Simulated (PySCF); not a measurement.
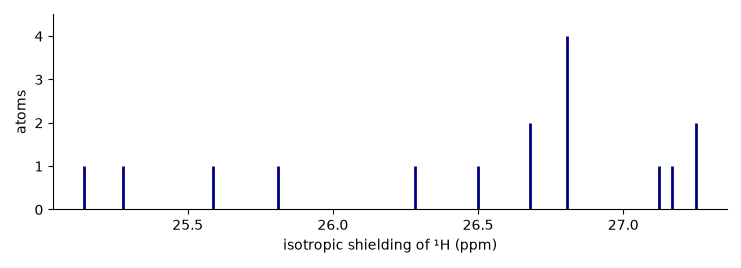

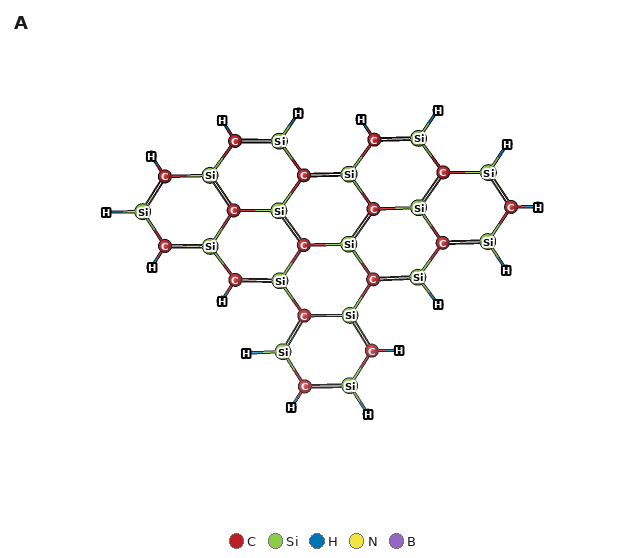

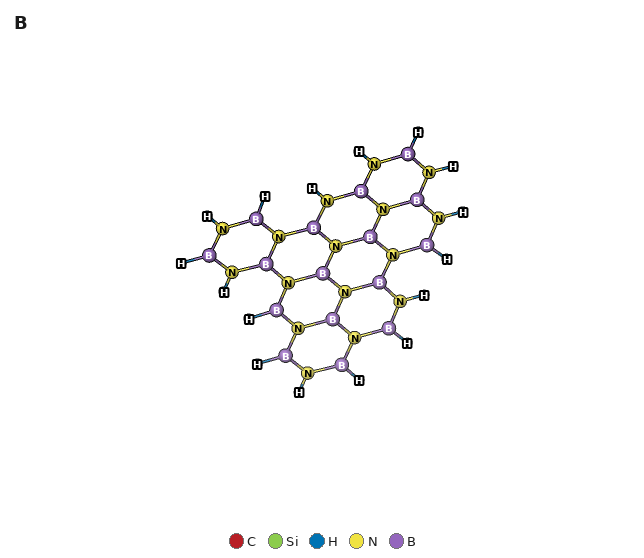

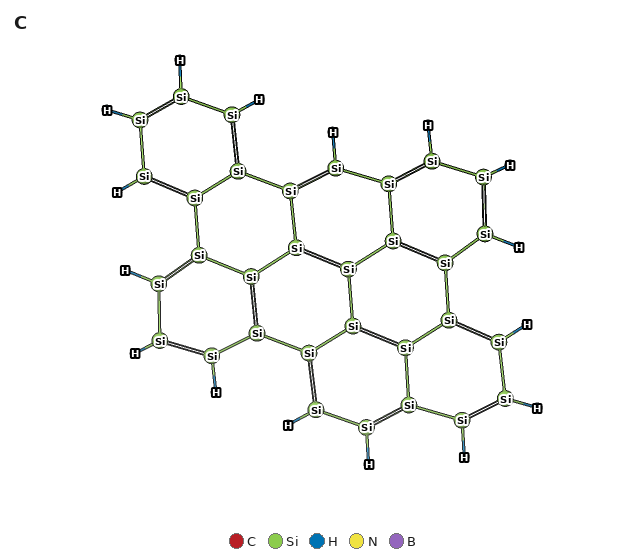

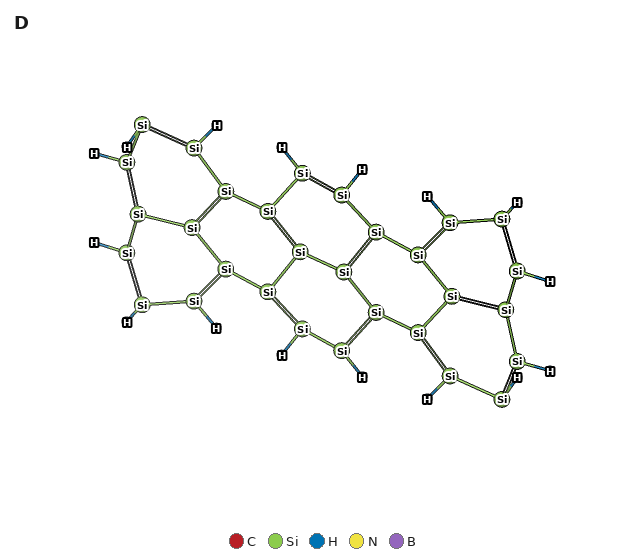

The sticks are computed shieldings of one of the molecules, for one fixed geometry (GFN2-xTB) without averaging over rotations. Low shielding means a high chemical shift. Method: GIAO KT3/pcSseg-1 NMR shielding, non-relativistic, gas phase (PySCF 2.14.0).

Which molecule gives this pattern?

B, `B1NBN2B(N1)N1BN3BNBN4BNB5N6BNB7NBNB8NB2N(B6N78)B1N5B43`. Its 16 H atoms give lines at 25.14, 25.28, 25.59, 25.81, 26.28, 26.50, 26.68 (2 atoms), 26.81 (4 atoms), 27.12, 27.17, 27.25 (2 atoms) ppm.

The geometry is semi-empirical. Around B, Si such bond lengths and angles can be off by a tenth of an ångström or more and by several degrees, and values that hang on the shape move with them.

Run times: 4 timed runs behind this (KT3/pcSseg-1 NMR shielding; inputs of 46 to 48 atoms) took 51 to 95 s of wall time each, on 2 to 4 threads of various Arm Neoverse and Intel Xeon processors. The hosts were shared with other jobs, which can slow a run.
